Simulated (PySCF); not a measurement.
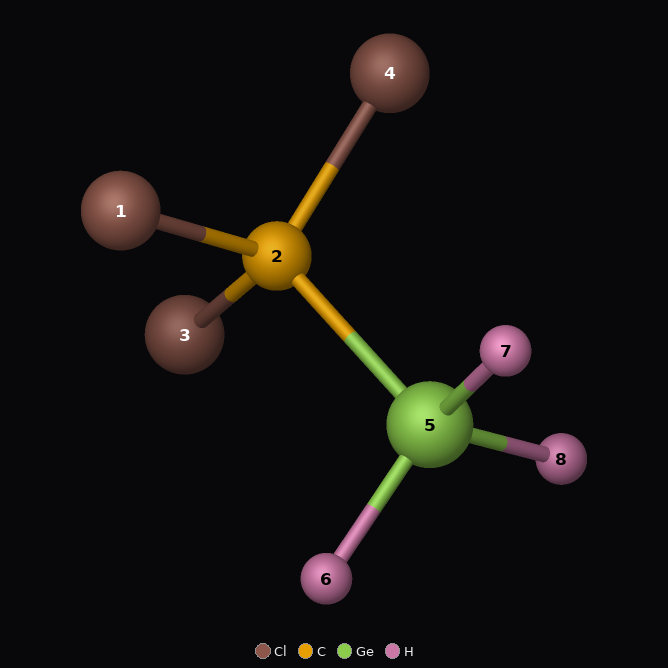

The atoms are numbered. Computed geometry: PBE0-D3(BJ)/def2-SVP optimisation. No frequency run is at hand to confirm it as a minimum.

How are the neighbours of atom 5 arranged?

Answer. Ge5 has 4 neighbours (C2 at 1.99, H6 at 1.53, H7 at 1.53, H8 at 1.53 Å); the arrangement is tetrahedral.

What is the geometry at C2?

Answer. C2 has 4 neighbours (Cl1 at 1.78, Cl3 at 1.78, Cl4 at 1.78, Ge5 at 1.99 Å); the arrangement is tetrahedral.

The PBE0-D3(BJ)/def2-SVP geometry optimisation behind this (8 atoms in its input) took 27 s on one thread (processor not recorded).
